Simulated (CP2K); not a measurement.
**PBE/DZVP-MOLOPT-SR-GTH (core potential) run of SiF2 (SMILES F[Si]F)**

What is the vertical singlet–triplet gap of SiF2 at PBE/DZVP-MOLOPT-SR-GTH (core potential)? 

Program for the calculation: CP2K 2026.2.

2 further runs of the same task are left out: 2 set aside as unsound or not needed.

## (1) The molecule

SiF2: 3 atoms, total charge 0, spin state singlet. As SMILES, `F[Si]F`. Geometry: relaxed at PBE0-D4/def2-TZVP.

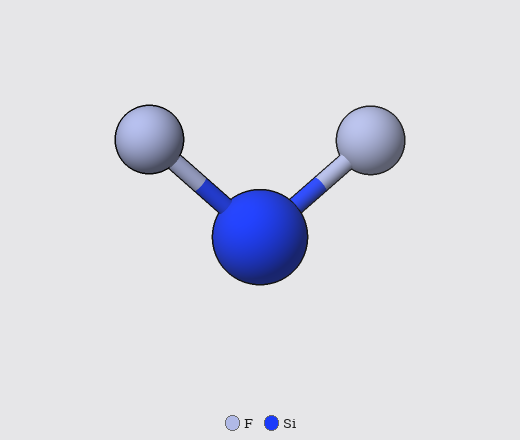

Viewed from a chosen angle; fluorine light blue, silicon blue.

## (2) A single-point energy at PBE/DZVP-MOLOPT-SR-GTH (core potential)

molecule.inp

```
&GLOBAL
   PROJECT_NAME molecule
   RUN_TYPE ENERGY
   PRINT_LEVEL MEDIUM
&END GLOBAL
&FORCE_EVAL
   METHOD Quickstep
   &DFT
      BASIS_SET_FILE_NAME BASIS_MOLOPT
      POTENTIAL_FILE_NAME GTH_POTENTIALS
      &QS
         METHOD GPW
         EPS_DEFAULT 1.0E-10
      &END QS
      &MGRID
         CUTOFF 400
         REL_CUTOFF 50
         NGRIDS 4
      &END MGRID
      &POISSON
         PERIODIC NONE
         POISSON_SOLVER MULTIPOLE
      &END POISSON
      ! self-consistent field
      &SCF
         SCF_GUESS ATOMIC
         EPS_SCF 1.0E-06
         MAX_SCF 100
         ADDED_MOS 5
         &DIAGONALIZATION
            ALGORITHM STANDARD
         &END DIAGONALIZATION
         &MIXING
            METHOD DIRECT_P_MIXING
            ALPHA 0.4
         &END MIXING
      &END SCF
      ! exchange and correlation
      &XC
         &XC_FUNCTIONAL PBE
         &END XC_FUNCTIONAL
      &END XC
      ! extra output
      &PRINT
         &MOMENTS
            PERIODIC F
            REFERENCE COM
            MAX_MOMENT 1
         &END MOMENTS
         &MO ON
            ENERGIES T
            OCCUPATION_NUMBERS T
            NDIGITS 6
            &EACH
               QS_SCF 0
            &END EACH
            ADD_LAST NUMERIC
         &END MO
         &HIRSHFELD OFF
         &END HIRSHFELD
      &END PRINT
   &END DFT
   ! atoms, cell and kinds
   &SUBSYS
      ! box in angstrom
      &CELL
         ABC 8 9.4 7.6
         PERIODIC NONE
      &END CELL
      &COORD
         F      0.166300     1.246800     0.229400
         Si    -0.594900    -0.046400    -0.330100
         F      0.428600    -1.200400     0.100700
      &END COORD
      &TOPOLOGY
         &CENTER_COORDINATES
         &END CENTER_COORDINATES
      &END TOPOLOGY
      &KIND F
         BASIS_SET DZVP-MOLOPT-SR-GTH-q7
         POTENTIAL GTH-PBE-q7
      &END KIND
      &KIND Si
         BASIS_SET DZVP-MOLOPT-SR-GTH-q4
         POTENTIAL GTH-PBE-q4
      &END KIND
   &END SUBSYS
&END FORCE_EVAL
```

Launch:

```sh
$ OMP_NUM_THREADS=1 cp2k.psmp -i molecule.inp > molecule.out 2>&1
```

The log of the run:

```text
CP2K| version string:                                       CP2K version 2026.2
[...]
 GLOBAL| Method name                                                        CP2K
[...]
 GLOBAL| Run type                                                         ENERGY
[...]
 DFT| Spin restricted Kohn-Sham (RKS) calculation                            RKS
 DFT| Multiplicity                                                             1
[...]
 DFT| Charge                                                                   0
[...]
 FUNCTIONAL| PBE:
 QS| Method:                                                                 GPW
[...]
 QS| Density cutoff [a.u.]:                                                200.0
[...]
 QS| Relative density cutoff [a.u.]:                                        25.0
[...]
                             - Atoms:                                          3
[...]
                             - Spherical basis functions:                     39
[...]
 Number of electrons:                                                         18
[...]
     1 P_Mix/Diag. 0.40E+00    0.7     0.58951100       -52.3533739657 -5.24E+01
[...]
    13 DIIS/Diag.  0.88E-07    0.7     0.00000014       -52.4700590667 -1.00E-12
  *** SCF run converged in    13 steps ***
[...]
  Overlap energy of the core charge distribution:               0.00000001183864
  Self energy of the core charge distribution:               -138.88285787286671
  Core Hamiltonian energy:                                     38.64259167358968
  Hartree energy:                                              58.30657782544617
  Exchange-correlation energy:                                -10.53637070475417
  Total energy:                                               -52.47005906674639
[...]
                     Mulliken Population Analysis
 #  Atom  Element  Kind  Atomic population                           Net charge
       1     F        1          7.298687                             -0.298687
       2     Si       2          3.402843                              0.597157
       3     F        1          7.298470                             -0.298470
 # Total charge                             18.000000                  0.000000
[...]
  Dipole moment [Debye]
    X= -0.1079145E+01 Y= -0.8796322E-01 Z= -0.5972105E+00  Total=      1.2365076
 ENERGY| Total FORCE_EVAL ( QS ) energy [hartree]            -52.470059066746387
[...]
```

Wall time 9.9 s (1 thread of Arm Neoverse V1, shared host); peak memory 0.54 GiB.

## (3) The triplet, same level

job.inp

```
&global
  project job
  run_type ENERGY
  print_level MEDIUM
&end global

&force_eval
  method QUICKSTEP
  &dft
    basis_set_file_name BASIS_MOLOPT
    potential_file_name GTH_POTENTIALS
    charge 0
    multiplicity 3
    uks T
    &qs
      method GPW
      eps_default 1.0E-10
    &end qs
    ! plane-wave cutoff in Ry
    &mgrid
      cutoff 400
      rel_cutoff 50
      ngrids 4
    &end mgrid
    &poisson
      periodic NONE
      poisson_solver MULTIPOLE
    &end poisson
    ! self-consistent field
    &scf
      scf_guess ATOMIC
      eps_scf 1.0E-06
      max_scf 30
      &ot ON
        minimizer DIIS
        preconditioner FULL_ALL
      &end ot
      &outer_scf
        eps_scf 1.0E-06
        max_scf 10
      &end outer_scf
    &end scf
    &xc
      &xc_functional PBE
      &end xc_functional
    &end xc
    &print
      &moments
        periodic F
        reference COM
        max_moment 1
      &end moments
      &mo_cubes
        nlumo 1
        nhomo -1
        write_cube F
      &end mo_cubes
      &hirshfeld OFF
      &end hirshfeld
    &end print
  &end dft
  ! atoms, cell and kinds
  &subsys
    &cell
      abc [angstrom] 8 9.4 7.6
      periodic NONE
    &end cell
    &coord
      SCALED T
      F    0.53118125   0.63017021   0.53680921
      Si   0.43603125   0.49259574   0.46319079
      F    0.56396875   0.36982979   0.51987500
    &end coord
    &kind F
      basis_set DZVP-MOLOPT-SR-GTH-q7
      potential GTH-PBE-q7
    &end kind
    &kind Si
      basis_set DZVP-MOLOPT-SR-GTH-q4
      potential GTH-PBE-q4
    &end kind
  &end subsys
&end force_eval
```

Launch:

```sh
$ OMP_NUM_THREADS=1 cp2k.psmp -i job.inp -o job.out
```

The log of the run:

```text
CP2K| version string:                                       CP2K version 2026.2
[...]
 GLOBAL| Method name                                                        CP2K
[...]
 GLOBAL| Run type                                                         ENERGY
[...]
 DFT| Spin unrestricted (spin-polarized) Kohn-Sham calculation               UKS
 DFT| Multiplicity                                                             3
[...]
 DFT| Charge                                                                   0
[...]
 FUNCTIONAL| PBE:
 QS| Method:                                                                 GPW
[...]
 QS| Density cutoff [a.u.]:                                                200.0
[...]
 QS| Relative density cutoff [a.u.]:                                        25.0
[...]
                             - Atoms:                                          3
[...]
                             - Spherical basis functions:                     39
[...]
 Number of electrons:                                                         10
[...]
     1 OT DIIS     0.15E+00    1.1     0.08120226       -51.4667656767 -5.15E+01
[...]
    23 OT DIIS     0.15E+00    1.1     0.00000087       -52.3648390919 -2.70E-10
  *** SCF run converged in    23 steps ***
[...]
  Overlap energy of the core charge distribution:               0.00000001183865
  Self energy of the core charge distribution:               -138.88285787286671
  Core Hamiltonian energy:                                     38.60724110926874
  Hartree energy:                                              58.45796336835535
  Exchange-correlation energy:                                -10.54718570853086
  Total energy:                                               -52.36483909193484
[...]
                     Mulliken Population Analysis
 #  Atom  Element  Kind  Atomic population (alpha,beta) Net charge  Spin moment
       1     F        1         3.674628     3.594001    -0.268629     0.080627
       2     Si       2         2.650799     0.812062     0.537139     1.838737
       3     F        1         3.674573     3.593937    -0.268510     0.080636
 # Total charge and spin       10.000000     8.000000    -0.000000     2.000000
[...]
  Dipole moment [Debye]
    X= -0.1590305E+01 Y= -0.1262859E+00 Z= -0.8835532E+00  Total=      1.8236456
[...]
 HOMO - LUMO gap [eV] :    4.697199
 ENERGY| Total FORCE_EVAL ( QS ) energy [hartree]            -52.364839091934840
[...]
```

It took 28 s on 1 thread of Arm Neoverse V1, shared host; peak memory 0.66 GiB.

## (4) Summary of results

At PBE/DZVP-MOLOPT-SR-GTH (core potential):

| quantity | value |
| --- | --- |
| singlet: total energy | -52.47006 Eh |
| singlet: dipole moment | 1.24 D |
| singlet: HOMO energy | -6.68 eV |
| singlet: LUMO energy | -2.71 eV |
| singlet: HOMO–LUMO gap | 3.97 eV |
| triplet: total energy | -52.36484 Eh |
| triplet: dipole moment | 1.82 D |
| triplet: HOMO energy (highest over α and β) | -4.03 eV |
| triplet: ⟨S²⟩ | 2.002 |
| vertical energy of the triplet above the singlet | 2.863 eV |

**Reading.** At this shape the triplet lies 2.86 eV (66 kcal/mol) above the singlet.
